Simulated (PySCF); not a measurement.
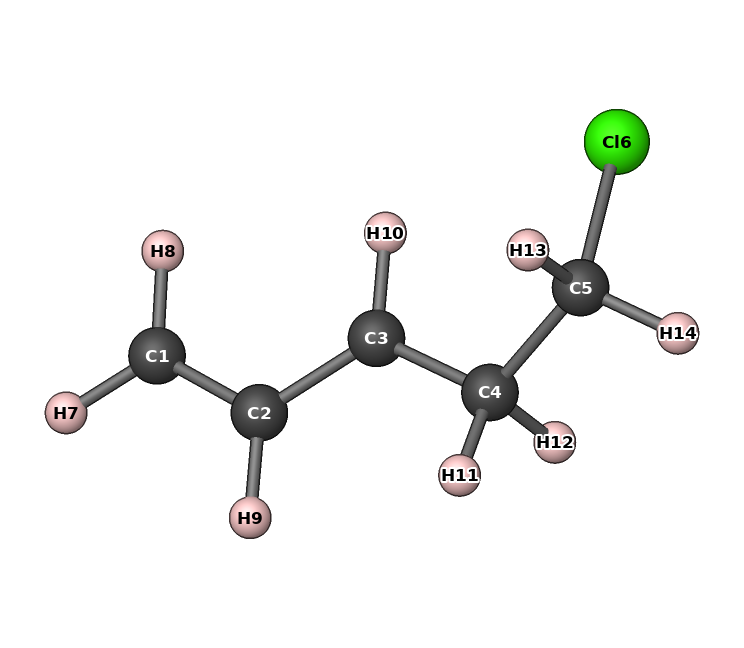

The questions are on isotropic NMR shieldings of the C atoms. State: charge +1, singlet. Geometry: an end point of a reaction path computed with GFN2-xTB. Level of theory: GIAO PBE0/pcSseg-1 NMR shielding, non-relativistic, gas phase (PySCF 2.14.0).

Which C atom is the most shielded (lowest chemical shift)?

Answer. C5 (137.9 ppm).

Which C atom is the least shielded (highest chemical shift)?

Answer. C3 (−77.5 ppm).

How wide is the range of C shifts?

Answer. 215.4 ppm.

List the isotropic NMR shieldings of the C atoms.

```tsv
atom	σ (ppm)
C1	−25.9
C2	35.9
C3	−77.5
C4	126.6
C5	137.9
```

Run time: the PBE0/pcSseg-1 NMR shielding run behind this (14 atoms in its input) needed 42 s of wall time on one thread (processor not recorded).
